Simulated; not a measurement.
**CH₃Br (SMILES [CH2-][BrH+]): density, localisation and related maps**

```tsv
atom	x (Å)	y (Å)	z (Å)
C	0.2023	1.4264	0.0788
Br	0.2754	-0.3577	-0.3740
H	1.1557	1.7470	0.5144
H	-0.1398	2.0216	-0.7757
H	1.2480	-0.8787	-1.4606
```

Geometry: PBE0-D3(BJ)/def2-SVP.

Method: isolated molecule in a Gaussian basis; Kohn-Sham density functional theory, functional PBE0.

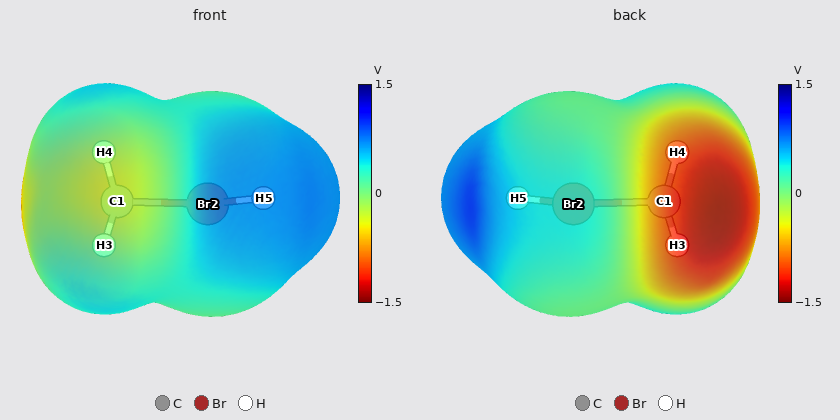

Figure 1. The electrostatic potential painted on the density surface at 0.001 e/bohr³, seen from the front and from behind; the colour scale runs from red (negative) to blue (positive).

### Describe the electrostatic potential map.

The most negative region (about −1.4 V) lies over C1, the most positive (about +1.0 V) over Br2.

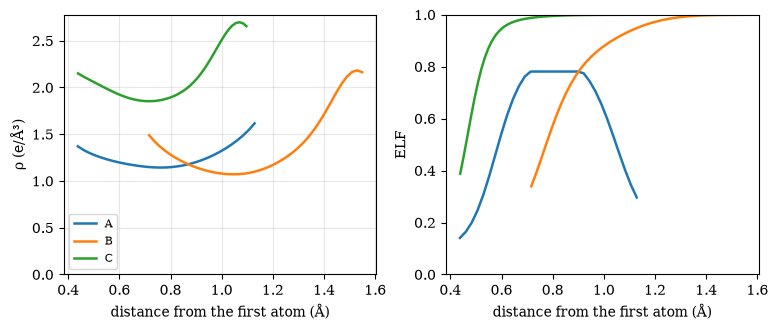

Figure 2. Total electron density and electron localisation function along straight lines between neighbouring atoms. The curves leave out the atomic cores.

### Which curve belongs to which contact (Br–H, C–Br and C–H)? The first atom named is at distance zero.

Curve A: C–Br (1.84 Å): ρ is about 1.2 e/Å³ halfway; the ELF peaks at about 0.80 between the atoms, as expected for a covalent bond. Curve B: Br–H (1.55 Å): ρ is about 1.3 e/Å³ halfway; the ELF climbs to about 1 towards the hydrogen, as it does in any bond to H. Curve C: C–H (1.10 Å): the density is about 2 e/Å³ at the midpoint; the ELF climbs to about 1 towards the hydrogen: a covalent bond by its length.

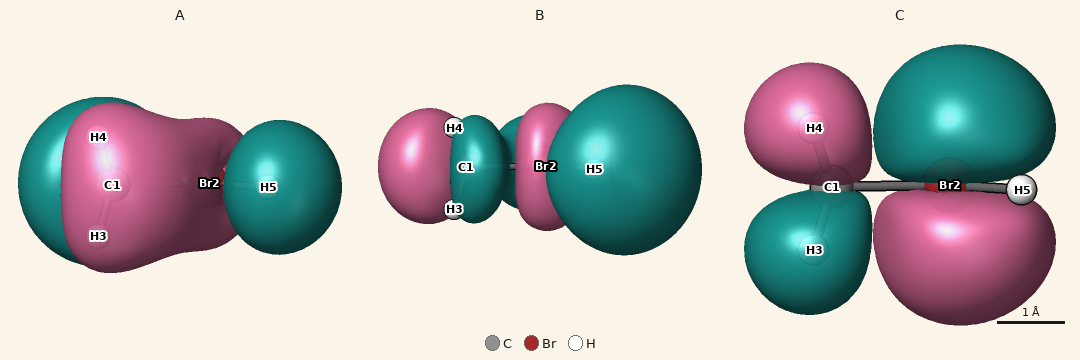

Figure 3. Three frontier orbitals at ±0.06 Å⁻³ᐟ² (teal and pink are the two phases), in no order.

### Order the three orbitals by energy and name them.

C is the HOMO−1 (−9.02 eV). It lies mainly on Br2 (about 70 %), C1 (about 15 %), H3 (about 5 %) and H4 (about 5 %); largely a lone pair of Br2. A is the HOMO (−6.04 eV). By Hirshfeld shares it lies mainly on C1 (about 60 %), Br2 (about 15 %) and H5 (about 15 %). B is the LUMO (−1.26 eV). By Hirshfeld shares it lies mainly on H5 (about 40 %), Br2 (about 35 %) and C1 (about 20 %).

### What is the HOMO–LUMO gap?

4.78 eV between the orbital energies.

Time and hardware: the run behind this (5 atoms in its input) needed 3.3 s of wall time on one thread of Arm Neoverse V2. Command: `dft run input.yaml --threads 1 --pin off --max-ram 2610MiB --events-out events.jsonl --progress --plain --runs-dir runs`. The host was shared, so the time is rough. The program was a development build.
